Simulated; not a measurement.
# KSi3I: one candidate of a structure search

The task: take a trial cell of KSi3I to zero force and stress.

Computed with an electronic-structure code (DFT PBE, scalar-relativistic, plane waves, PAW, unless a step's input says otherwise).

### Step 1. The starting structure

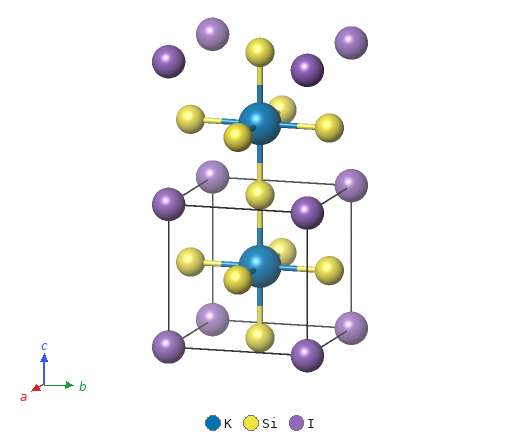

Start, viewed slightly off an axis; potassium blue, silicon yellow, iodine purple. 1×1×2 cells are drawn. Atoms on the faces are drawn again on the opposite ones.

Structure file:

```cif
data_structure
_symmetry_space_group_name_H-M 'P 1'
_symmetry_Int_Tables_number 1
_cell_length_a 5.0699
_cell_length_b 5.0699
_cell_length_c 5.0699
_cell_angle_alpha 90.000
_cell_angle_beta 90.000
_cell_angle_gamma 90.000
_cell_volume 130.32
loop_
_atom_site_label
_atom_site_type_symbol
_atom_site_fract_x
_atom_site_fract_y
_atom_site_fract_z
_atom_site_occupancy
K1 K 0.50000 0.50000 0.50000 1
Si1 Si 0.00000 0.50000 0.50000 1
Si2 Si 0.50000 0.00000 0.50000 1
Si3 Si 0.50000 0.50000 0.00000 1
I1 I 0.00000 0.00000 0.00000 1
```

The cell is invented: random cell by space group and Wyckoff sites (Pm-3m, No. 221). Lengths come from tabulated atomic sizes and are only a guess.

### Step 2. A first look at the guess

input.yaml

```yaml
crystal:
  lattice:
    - [5.06988889, 0.0, 0.0]
    - [0.0, 5.06988889, 0.0]
    - [0.0, 0.0, 5.06988889]
  atoms:
    - { symbol: K, position: [0.5, 0.5, 0.5] }
    - { symbol: Si, position: [0.0, 0.5, 0.5] }
    - { symbol: Si, position: [0.5, 0.0, 0.5] }
    - { symbol: Si, position: [0.5, 0.5, 0.0] }
    - { symbol: I, position: [0.0, 0.0, 0.0] }
basis:
  ecutwfc: 420
kpoints:
  mp_grid: { grid: [4, 4, 4] }
hamiltonian:
  xc: pbe
scf:
  occupations: { method: gaussian, width: 0.1 }
  lower_state_search: "off"
output:
  forces: true
  stress: true
  eigenvalues: true
```

Launch:

```console
dft run input.yaml --threads 1 --pin off --max-ram 2048MiB --backend cpu --events-out ev --progress --plain --runs-dir out
```

Standard output, cut to the lines that bear on the results:

```text
[...]
SCF converged after 7 iterations
Free energy (F): -10947.143428 eV
[...]
E sigma→0 (E₀):  -10947.128042 eV
Entropy (-TS):   -0.030773 eV (-6.155 meV/atom)
Fermi energy:    6.400986 eV
[...]
--- Forces (eV/Å), atoms counted from 1 ---
  atom   1  K      0.00000000     0.00000000    -0.00000000
  atom   2  Si     0.00000000     0.00000000    -0.00000000
  atom   3  Si    -0.00000000     0.00000000     0.00000000
  atom   4  Si    -0.00000000     0.00000000     0.00000000
  atom   5  I     -0.00000000     0.00000000     0.00000000
[...]
--- Stress (GPa, compression-positive) ---
        7.058972      -0.000000       0.000000
       -0.000000       7.058972       0.000000
        0.000000       0.000000       7.058972
  P = ⅓ Tr σ = 7.0590 GPa (70.590 kbar)
--- Band table (eV; the first three rows and the last of 10) ---
  k-point 0: bands = ["-39.4442", "-39.4442", "-39.4422", "-39.4422", "-39.4422", "-24.3206", "-8.3088", "-8.3088", "-8.3088", "-6.8247", "-1.4961", "0.0977", "0.0977", "2.8205", "2.8205", "2.8205", "6.9476", "6.9476", "6.9476", "7.4162", "7.4162", "7.4163", "9.1838", "9.1838"]
[...]
```

It took 2.6 s on 1 thread of Arm Neoverse V1, shared host; peak memory 0.36 GiB.

From the probe: pressure 7.1 GPa, largest force 0.00 eV/Å, gap on this mesh none (metal). A cheap, loose relaxation comes first.

### Step 3. Coarse relaxation

input.yaml: that of step 2 with these lines changed.

```diff
@@ -24 +24,6 @@
   eigenvalues: true
+relax:
+  adjacent_minimum: "off"
+  f_tol: 0.04
+  max_steps: 70
+  cell: { stress_tol: 0.4 }
```

Launch:

```console
dft run input.yaml --threads 1 --pin off --max-ram 2048MiB --backend cpu --events-out ev --progress --plain --runs-dir out
```

Standard output:

```text
Warning: RAYON_NUM_THREADS=1 ignored (pool sized by the plan → 1); use --threads N
Engine: dft, aarch64-unknown-linux-gnu
Pseudopotentials: kind: paw
Pseudopotential: K, paw, valence charge 9, recommended cutoff 420 eV (normal), K.paw
Pseudopotential: Si, paw, valence charge 4, recommended cutoff 420 eV (normal), Si.paw
Pseudopotential: I, paw, valence charge 17, recommended cutoff 420 eV (normal), I.paw
Functional definition: PBE
  parameter kappa = 0.804
  parameter beta = 0.06672455060314922
  exchange = pbe_x(kappa = kappa, mu = beta*pi^2/3)
  correlation = pbe_c(beta = beta)
Crystal: 5 atoms, lattice volume = 130.315 Å³
Basis set: ecut = 420 eV, 2517 PW (Γ), exchange–correlation on 72×72×72 points (8 copies of the dense FFT grid, shifted against one another)
Bands: 24, of which v1, the nominal top of the filled ones, is band 19 counted from 1 (18 counted from 0)
Symmetry: 48 space group operations
Space group: Pm-3m (ITA 221), of the structure as read, at distance tolerance 5.1e-5 Å
k-points: 10 of 64
Non-local potential: K, projectors of the file, l = 0: 3, l = 1: 2, l = 2: 2
Non-local potential: Si, projectors of the file, l = 0: 2, l = 1: 2, l = 2: 2
Non-local potential: I, projectors of the file, l = 0: 2, l = 1: 2, l = 2: 2, l = 3: 2
PAW form: soft (Blöchl's): semilocal exchange-correlation on the pseudo side does not see the compensation charge
PAW one-centre angular grid: K, 110 points (default); XC on 64 Gauss nodes
PAW one-centre angular grid: Si, 110 points (default); XC on 64 Gauss nodes
PAW one-centre angular grid: I, 590 points (default); XC on 64 Gauss nodes
Initial density: superposition of atomic densities (neutral atoms: chi_scale 0, normalization atom), corrected by the library's trained network
Initial wavefunctions: pseudopotential atomic-orbital guess
Functional: x = pbe(κ = 0.804, μ = 0.2195149727645171), c = pbe(β = 0.06672455060314922)
SCF iter   1: F=—  HF=-10947.153643 eV  |F-HF|=—  |Δ(HF+E_count)|=         —  Δρ=3.91e-3  dr2=3.57e-2  ethr=1.77e-3  ⟨swp⟩=7.5  Hψ=1296  notcnv=0
preconditioner: auto → Kerker (q_TF=auto, 2.222 Å⁻¹)  [metal: Δε(μ)=0.063 eV  Ē_g=7.859 eV  σ=0.100 eV  W_gap=0.33  n_scr=26 (ndim 8)  ℏωp=16.6 eV  f_vac=0.000  D(μ)=6.56/eV (n_scr^D=56)]
SCF iter   2: F=—  HF=-10947.147537 eV  |F-HF|=—  |Δ(HF+E_count)|=   6.11e-3  Δρ=2.57e-3  dr2=1.66e-2  ethr=9.39e-5  ⟨swp⟩=1.4  Hψ=326  notcnv=0
SCF iter   3: F=—  HF=-10947.143424 eV  |F-HF|=—  |Δ(HF+E_count)|=   4.11e-3  Δρ=3.79e-4  dr2=4.06e-4  ethr=4.38e-5  ⟨swp⟩=2.1  Hψ=333  notcnv=0
SCF iter   4: F=—  HF=-10947.143343 eV  |F-HF|=—  |Δ(HF+E_count)|=   8.08e-5  Δρ=1.45e-4  dr2=4.83e-5  ethr=1.07e-6  ⟨swp⟩=2.0  Hψ=398  notcnv=0
SCF iter   5: F=—  HF=-10947.143427 eV  |F-HF|=—  |Δ(HF+E_count)|=   8.43e-5  Δρ=3.96e-5  dr2=3.56e-6  ethr=1.27e-7  ⟨swp⟩=2.2  Hψ=293  notcnv=0
SCF iter   6: F=—  HF=-10947.143428 eV  |F-HF|=—  |Δ(HF+E_count)|=   6.52e-7  Δρ=1.21e-5  dr2=2.19e-7  ethr=9.36e-9  ⟨swp⟩=2.7  Hψ=421  notcnv=0
SCF iter   7: F=-10947.143428 eV  HF=-10947.143428 eV  |F-HF|=6.71e-9  |Δ(HF+E_count)|=   1.68e-7  Δρ=2.33e-6  dr2=1.10e-8  ethr=2.63e-10  ⟨swp⟩=6.3  Hψ=1037  notcnv=0
SCF 1 converged in 7 iterations: F = -10947.143428 eV  dr2 = 1.10e-8
relax step   1: F+E_penalty+E_count = -10947.14342831 eV  Δ(F+E_penalty+E_count) = +0.000e0 eV  max|allowed force component| = 4.119e-29 eV/Å  Δτ_max = 0.0000 Å  P = +7.059 GPa  Ω = 130.315 Å³  (7 SCF iters, dr2 threshold 1.00e-7 eV, accepted)
Crystal: 5 atoms, lattice volume = 149.207 Å³
Basis set: ecut = 420 eV, 2945 PW (Γ), exchange–correlation on 72×72×72 points (8 copies of the dense FFT grid, shifted against one another)
Initial density: handed on by an earlier stage of this run
Initial wavefunctions: those handed on with the density
SCF iter   1: F=—  HF=-10948.023626 eV  |F-HF|=—  |Δ(HF+E_count)|=         —  Δρ=1.39e-2  dr2=1.32e0  ethr=3.10e-3  ⟨swp⟩=8.2  Hψ=1240  notcnv=0
preconditioner: auto → Kerker (q_TF=auto, 2.172 Å⁻¹)  [metal: Δε(μ)=0.011 eV  Ē_g=7.581 eV  σ=0.100 eV  W_gap=0.06  n_scr=26 (ndim 8)  ℏωp=15.5 eV  f_vac=0.000  D(μ)=12.07/eV (n_scr^D=146)]
SCF iter   2: F=—  HF=-10947.854364 eV  |F-HF|=—  |Δ(HF+E_count)|=   1.69e-1  Δρ=8.26e-3  dr2=4.99e-1  ethr=3.10e-3  ⟨swp⟩=1.0  Hψ=320  notcnv=0
SCF iter   3: F=—  HF=-10947.762878 eV  |F-HF|=—  |Δ(HF+E_count)|=   9.15e-2  Δρ=2.08e-3  dr2=4.63e-3  ethr=1.31e-3  ⟨swp⟩=2.0  Hψ=311  notcnv=0  defer=1
SCF iter   4: F=—  HF=-10947.764036 eV  |F-HF|=—  |Δ(HF+E_count)|=   1.16e-3  Δρ=8.22e-4  dr2=1.22e-3  ethr=1.22e-5  ⟨swp⟩=2.1  Hψ=465  notcnv=0  defer=1
SCF iter   5: F=—  HF=-10947.764226 eV  |F-HF|=—  |Δ(HF+E_count)|=   1.90e-4  Δρ=2.21e-4  dr2=2.93e-4  ethr=3.22e-6  ⟨swp⟩=2.1  Hψ=325  notcnv=0  defer=1
SCF iter   6: F=—  HF=-10947.764293 eV  |F-HF|=—  |Δ(HF+E_count)|=   6.66e-5  Δρ=4.16e-5  dr2=4.69e-6  ethr=7.71e-7  ⟨swp⟩=2.1  Hψ=296  notcnv=0  defer=1
SCF iter   7: F=-10947.764296 eV  HF=-10947.764296 eV  |F-HF|=3.93e-7  |Δ(HF+E_count)|=   2.88e-6  Δρ=1.18e-5  dr2=3.90e-7  ethr=1.32e-9  ⟨swp⟩=7.7  Hψ=1154  notcnv=0
SCF 2 converged in 7 iterations: F = -10947.764296 eV  dr2 = 3.90e-7
relax step   2: F+E_penalty+E_count = -10947.76429595 eV  Δ(F+E_penalty+E_count) = -6.209e-1 eV  max|allowed force component| = 1.499e-29 eV/Å  Δτ_max = 0.0000 Å  P = +3.891 GPa  Ω = 149.207 Å³  energy of the carried Pulay correction = -1.491e-3 eV  (7 SCF iters, dr2 threshold 5.00e-7 eV, accepted)
Crystal: 5 atoms, lattice volume = 171.052 Å³
Basis set: ecut = 420 eV, 3407 PW (Γ), exchange–correlation on 72×72×72 points (8 copies of the dense FFT grid, shifted against one another)
SCF iter   1: F=—  HF=-10948.373830 eV  |F-HF|=—  |Δ(HF+E_count)|=         —  Δρ=1.26e-2  dr2=1.30e0  ethr=3.10e-3  ⟨swp⟩=7.8  Hψ=1167  notcnv=0
preconditioner: auto → Kerker (q_TF=auto, 2.123 Å⁻¹)  [metal: Δε(μ)=0.053 eV  Ē_g=7.183 eV  σ=0.100 eV  W_gap=0.28  n_scr=26 (ndim 8)  ℏωp=14.5 eV  f_vac=0.000  D(μ)=11.82/eV (n_scr^D=122)]
SCF iter   2: F=—  HF=-10948.199764 eV  |F-HF|=—  |Δ(HF+E_count)|=   1.74e-1  Δρ=7.53e-3  dr2=5.09e-1  ethr=3.10e-3  ⟨swp⟩=1.0  Hψ=320  notcnv=0
SCF iter   3: F=—  HF=-10948.109644 eV  |F-HF|=—  |Δ(HF+E_count)|=   9.01e-2  Δρ=3.03e-3  dr2=2.18e-2  ethr=1.34e-3  ⟨swp⟩=2.2  Hψ=317  notcnv=0  defer=1
SCF iter   4: F=—  HF=-10948.109339 eV  |F-HF|=—  |Δ(HF+E_count)|=   3.05e-4  Δρ=7.91e-4  dr2=2.07e-3  ethr=5.73e-5  ⟨swp⟩=2.1  Hψ=485  notcnv=0  defer=1
SCF iter   5: F=—  HF=-10948.109565 eV  |F-HF|=—  |Δ(HF+E_count)|=   2.26e-4  Δρ=4.07e-4  dr2=1.47e-3  ethr=5.45e-6  ⟨swp⟩=2.9  Hψ=475  notcnv=0  defer=1
SCF iter   6: F=—  HF=-10948.109376 eV  |F-HF|=—  |Δ(HF+E_count)|=   1.89e-4  Δρ=5.81e-5  dr2=9.98e-6  ethr=3.87e-6  ⟨swp⟩=1.7  Hψ=249  notcnv=0  defer=1
SCF iter   7: F=—  HF=-10948.109525 eV  |F-HF|=—  |Δ(HF+E_count)|=   1.49e-4  Δρ=1.75e-5  dr2=1.04e-6  ethr=2.63e-8  ⟨swp⟩=2.0  Hψ=362  notcnv=0  defer=1
SCF iter   8: F=-10948.109526 eV  HF=-10948.109526 eV  |F-HF|=8.07e-8  |Δ(HF+E_count)|=   1.00e-6  Δρ=5.75e-6  dr2=8.60e-8  ethr=1.32e-9  ⟨swp⟩=6.8  Hψ=1035  notcnv=0
SCF 3 converged in 8 iterations: F = -10948.109526 eV  dr2 = 8.60e-8
relax step   3: F+E_penalty+E_count = -10948.10952604 eV  Δ(F+E_penalty+E_count) = -3.452e-1 eV  max|allowed force component| = 4.207e-30 eV/Å  Δτ_max = 0.0000 Å  P = +1.354 GPa  Ω = 171.052 Å³  energy of the carried Pulay correction = -2.985e-3 eV  (8 SCF iters, dr2 threshold 5.00e-7 eV, accepted)
Crystal: 5 atoms, lattice volume = 185.517 Å³
Basis set: ecut = 420 eV, 3695 PW (Γ), exchange–correlation on 72×72×72 points (8 copies of the dense FFT grid, shifted against one another)
iter 1 solved again at ethr=1.33e-3 eV; its pass at ethr=3.10e-3 eV (dr2=5.05e-1 eV) is discarded
SCF iter   1: F=—  HF=-10948.263549 eV  |F-HF|=—  |Δ(HF+E_count)|=         —  Δρ=7.45e-3  dr2=5.10e-1  ethr=1.33e-3  ⟨swp⟩=1.0  Hψ=1400  notcnv=0
preconditioner: auto → Kerker (q_TF=auto, 2.095 Å⁻¹)  [metal: Δε(μ)=0.008 eV  Ē_g=7.097 eV  σ=0.100 eV  W_gap=0.05  n_scr=26 (ndim 8)  ℏωp=13.9 eV  f_vac=0.000  D(μ)=12.46/eV (n_scr^D=146)]
SCF iter   2: F=—  HF=-10948.201541 eV  |F-HF|=—  |Δ(HF+E_count)|=   6.20e-2  Δρ=4.16e-3  dr2=1.79e-1  ethr=1.33e-3  ⟨swp⟩=1.0  Hψ=240  notcnv=0
SCF iter   3: F=—  HF=-10948.171712 eV  |F-HF|=—  |Δ(HF+E_count)|=   2.98e-2  Δρ=1.51e-3  dr2=3.24e-3  ethr=4.70e-4  ⟨swp⟩=1.6  Hψ=262  notcnv=0
SCF iter   4: F=—  HF=-10948.172562 eV  |F-HF|=—  |Δ(HF+E_count)|=   8.50e-4  Δρ=5.42e-4  dr2=7.34e-4  ethr=8.53e-6  ⟨swp⟩=2.0  Hψ=497  notcnv=0
SCF iter   5: F=—  HF=-10948.172579 eV  |F-HF|=—  |Δ(HF+E_count)|=   1.72e-5  Δρ=2.33e-4  dr2=3.97e-4  ethr=1.93e-6  ⟨swp⟩=2.1  Hψ=407  notcnv=0
SCF iter   6: F=—  HF=-10948.172751 eV  |F-HF|=—  |Δ(HF+E_count)|=   1.72e-4  Δρ=8.20e-5  dr2=3.93e-5  ethr=1.04e-6  ⟨swp⟩=2.5  Hψ=377  notcnv=0
SCF iter   7: F=—  HF=-10948.172748 eV  |F-HF|=—  |Δ(HF+E_count)|=   2.66e-6  Δρ=1.36e-5  dr2=7.64e-7  ethr=1.04e-7  ⟨swp⟩=2.1  Hψ=336  notcnv=0
SCF iter   8: F=-10948.172749 eV  HF=-10948.172749 eV  |F-HF|=4.04e-8  |Δ(HF+E_count)|=   5.68e-7  Δρ=4.60e-6  dr2=9.69e-8  ethr=1.32e-9  ⟨swp⟩=6.6  Hψ=992  notcnv=0
SCF 4 converged in 8 iterations: F = -10948.172749 eV  dr2 = 9.69e-8
relax step   4: F+E_penalty+E_count = -10948.17274867 eV  Δ(F+E_penalty+E_count) = -6.322e-2 eV  max|allowed force component| = 9.572e-30 eV/Å  Δτ_max = 0.0000 Å  P = +0.108 GPa  Ω = 185.517 Å³  energy of the carried Pulay correction = -3.862e-3 eV  (8 SCF iters, dr2 threshold 5.00e-7 eV, accepted)
Basis set: ecut = 420 eV, 3695 PW (Γ), exchange–correlation on 80×80×80 points (8 copies of the dense FFT grid, shifted against one another)
Initial wavefunctions: pseudopotential atomic-orbital guess (no wavefunctions were taken with the density)
iter 1 solved again at ethr=4.62e-7 eV; its pass at ethr=3.10e-3 eV (dr2=1.76e-4 eV) is discarded
SCF iter   1: F=—  HF=-10948.176840 eV  |F-HF|=—  |Δ(HF+E_count)|=         —  Δρ=1.17e-3  dr2=1.03e-4  ethr=4.62e-7  ⟨swp⟩=3.4  Hψ=1935  notcnv=0
preconditioner: auto → Kerker (q_TF=auto, 2.095 Å⁻¹)  [metal: Δε(μ)=0.038 eV  Ē_g=7.003 eV  σ=0.100 eV  W_gap=0.21  n_scr=26 (ndim 8)  ℏωp=13.9 eV  f_vac=0.000  D(μ)=13.36/eV (n_scr^D=146)]
SCF iter   2: F=—  HF=-10948.191226 eV  |F-HF|=—  |Δ(HF+E_count)|=   1.44e-2  Δρ=5.92e-4  dr2=2.22e-5  ethr=2.72e-7  ⟨swp⟩=2.1  Hψ=359  notcnv=0
SCF iter   3: F=—  HF=-10948.196307 eV  |F-HF|=—  |Δ(HF+E_count)|=   5.08e-3  Δρ=5.82e-5  dr2=4.82e-7  ethr=5.85e-8  ⟨swp⟩=2.0  Hψ=345  notcnv=0
SCF iter   4: F=—  HF=-10948.196354 eV  |F-HF|=—  |Δ(HF+E_count)|=   4.68e-5  Δρ=3.57e-6  dr2=3.14e-8  ethr=1.27e-9  ⟨swp⟩=2.2  Hψ=402  notcnv=0
SCF iter   5: F=—  HF=-10948.196354 eV  |F-HF|=—  |Δ(HF+E_count)|=   4.73e-8  Δρ=1.17e-6  dr2=7.98e-9  ethr=8.27e-11  ⟨swp⟩=2.5  Hψ=440  notcnv=0
SCF iter   6: F=-10948.196354 eV  HF=-10948.196354 eV  |F-HF|=1.17e-9  |Δ(HF+E_count)|=  2.95e-10  Δρ=5.20e-7  dr2=4.39e-10  ethr=8.42e-12  ⟨swp⟩=5.0  Hψ=854  notcnv=0
SCF 5 converged in 6 iterations: F = -10948.196354 eV  dr2 = 4.39e-10
relax step   5: F+E_penalty+E_count = -10948.19635417 eV  Δ(F+E_penalty+E_count) = -2.361e-2 eV  max|allowed force component| = 4.007e-29 eV/Å  Δτ_max = 0.0000 Å  P = +0.324 GPa  Ω = 185.517 Å³  stress off target by 3.24e-1 GPa  SCF on the basis re-selected at this cell (its energy is not comparable with the rows above)  (6 SCF iters)
basis re-selected at this cell: Δ(F+E_penalty+E_count) = -2.361e-2 eV, ΔP = +0.216 GPa vs the last step (what re-selecting the basis moved, of the pressure what is left beyond the Pulay correction that the steps carried, after the strain that the cell walked since its last selection, with what the two solves' SCF thresholds leave and, on support functions, any second-order correction that the steps lacked; it is no measure of the basis error at this ecutwfc). The dense FFT grid was sized anew with the basis: this SCF ran on 40×40×40 points, the steps before it on 36×36×36, so part of this shift can come from that change (see relax.cell in the input reference). This SCF's stress stands 3.24e-1 GPa from its target on what of the cell is left free (relax.cell.stress_tol is 4.00e-1 GPa) and its largest allowed force component is 4.01e-29 eV/Å (relax.f_tol is 4.00e-2 eV/Å): within both
SCF converged after 6 iterations
Free energy (F): -10948.196354 eV
Harris-Foulkes:  -10948.196354 eV  (|F-HF|=1.17e-9)
Internal energy: -10948.129520 eV  (E = F + TS)
E sigma→0 (E₀):  -10948.162937 eV
Entropy (-TS):   -0.066834 eV (-13.367 meV/atom)
Fermi energy:    3.163930 eV
--- Per-component energies (eV) ---
  E_band       = -554.316977
  E_kinetic    = 545.846018
  E_local      = -3247.600199  (includes V_loc(G=0)·N_el)
  E_nonlocal   = 0.786506
  E_hartree    = 1506.366891
  E_xc         = -418.212462
  E_vxc        = -418.898417  (∫ρ·V_xc dr)
  E_paw        = -7131.567746  (= ΣΔE_a)
  E_vpaw       = -447.185099  (= ΣTr[D̂ρ^β])
  E_aug_tail   = -0.000027  (compensation charges beyond the density's cutoff)
  E_ewald      = -2203.748501
  E_smearing   = -0.066834  (= −TS)
  E_closure    = 0.000000  (closes the sum)
  Σ components = -10948.196354   (vs F -10948.196354, Δ=0.00e0)
--- Forces (eV/Å), atoms counted from 1 ---
  atom   1  K     -0.00000000    -0.00000000    -0.00000000
  atom   2  Si    -0.00000000    -0.00000000     0.00000000
  atom   3  Si    -0.00000000    -0.00000000     0.00000000
  atom   4  Si     0.00000000     0.00000000     0.00000000
  atom   5  I     -0.00000000     0.00000000     0.00000000
  max |Σ_I F_I| component: 5.21e-29 eV/Å
--- Stress (GPa, compression-positive) ---
        0.323730       0.000000       0.000000
        0.000000       0.323730      -0.000000
        0.000000      -0.000000       0.323730
  P = ⅓ Tr σ = 0.3237 GPa (3.237 kbar)
--- Band table (eV; the first three rows and the last of 10) ---
  k-point 0: bands = ["-41.8117", "-41.8117", "-41.8111", "-41.8111", "-41.8111", "-26.8438", "-10.5862", "-10.5862", "-10.5862", "-9.0743", "-4.3584", "-3.2266", "-3.2266", "0.6219", "0.6219", "0.6219", "3.0747", "3.0747", "3.0747", "3.8937", "3.8937", "3.8937", "5.1712", "5.1712"]
  k-point 1: bands = ["-41.8117", "-41.8117", "-41.8111", "-41.8111", "-41.8111", "-26.8436", "-10.6163", "-10.5854", "-10.5854", "-9.0592", "-4.2635", "-3.2565", "-3.2096", "0.7266", "0.7266", "0.9188", "2.7233", "2.9118", "2.9118", "3.5839", "3.6514", "3.6514", "4.2053", "4.8753"]
  k-point 2: bands = ["-41.8117", "-41.8117", "-41.8111", "-41.8111", "-41.8111", "-26.8434", "-10.6456", "-10.5847", "-10.5847", "-9.0441", "-4.1883", "-3.2508", "-3.1922", "0.8557", "0.8557", "1.2636", "2.6384", "2.6399", "2.6399", "3.1351", "3.3326", "3.5899", "3.5899", "4.6479"]
  k-point 9: bands = ["-41.8117", "-41.8117", "-41.8111", "-41.8111", "-41.8111", "-26.8424", "-10.6397", "-10.6397", "-10.6397", "-9.0168", "-3.2097", "-3.2097", "-3.2097", "0.0985", "0.0985", "0.0985", "1.1278", "3.3354", "3.3354", "3.3354", "3.4157", "3.4157", "5.0738", "5.0738"]
--- Relaxed structure (4 steps of the walk, 4 accepted, 1 SCFs on fresh bases) ---
  F+E_penalty+E_count = -10948.19635417 eV   max|allowed force component| = 4.007e-29 eV/Å   (the final SCF, on the basis selected at the relaxed cell)
  cell:  # Å, volume = 185.5173 Å³
    - [5.7033252349859955, 1.6370404527291505e-33, -1.0271626370065259e-33]
    - [4.718528363748728e-33, 5.7033252349859955, -6.419766481290785e-34]
    - [-3.59506922952284e-33, -6.419766481290785e-34, 5.7033252349859955]
  atoms:
    - { symbol: K, position: [0.49999999999999994, 0.49999999999999994, 0.49999999999999994] }
    - { symbol: Si, position: [-1.0130031044937905e-35, 0.49999999999999994, 0.49999999999999994] }
    - { symbol: Si, position: [0.49999999999999994, -2.769930364021389e-37, 0.49999999999999994] }
    - { symbol: Si, position: [0.49999999999999994, 0.49999999999999994, 4.748452052345553e-37] }
    - { symbol: I, position: [2.5325077613134918e-36, -1.464106049477736e-36, -3.165634701578074e-37] }
```

Wall time 15 s (1 thread of Arm Neoverse V1, shared host); peak memory 0.4 GiB.

Relaxation path:

| step | E - E(step 1) (eV/cell) | largest force component (eV/Å) | pressure (GPa) | volume (Å³) |
| --- | --- | --- | --- | --- |
| 1 | 0.0000 | 0.0000 | 7.06 | 130.32 |
| 2 | -0.6209 | 0.0000 | 3.89 | 149.21 |
| 3 | -0.9661 | 0.0000 | 1.35 | 171.05 |
| 4 | -1.0293 | 0.0000 | 0.11 | 185.52 |
| 5 | -1.0529 | 0.0000 | 0.32 | 185.52 |

Step 1 is the start. Step 5 repeats the geometry before it on a plane-wave basis chosen anew for that cell, so its energy need not be comparable with the rows above.

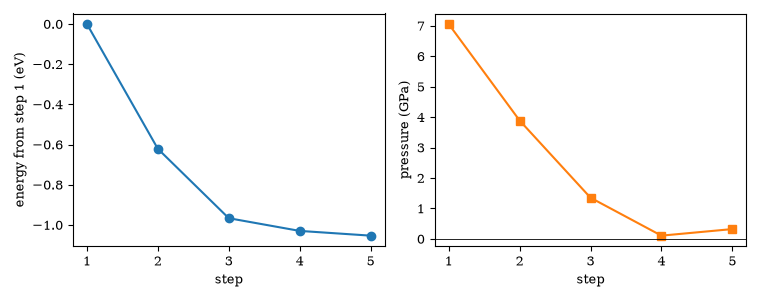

Energy and pressure along the relaxation.

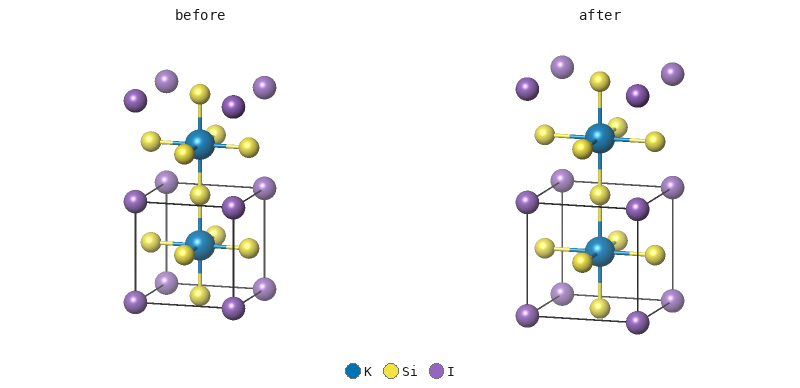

Before and after, at one scale.

|  | before | after | change |
| --- | --- | --- | --- |
| a (Å) | 5.070 | 5.703 | +12.5 % |
| b (Å) | 5.070 | 5.703 | +12.5 % |
| c (Å) | 5.070 | 5.703 | +12.5 % |
| volume (Å³/atom) | 26.06 | 37.10 | +42.4 % |
| shortest distance (Å) | 2.535 | 2.852 | +12.5 % |
| space group (0.01 Å) | Pm-3m | Pm-3m | same |

Forces and stress were held to the start's 48 operations: a distortion of lower symmetry was not tested.

(Continued in part 2 of 2.)
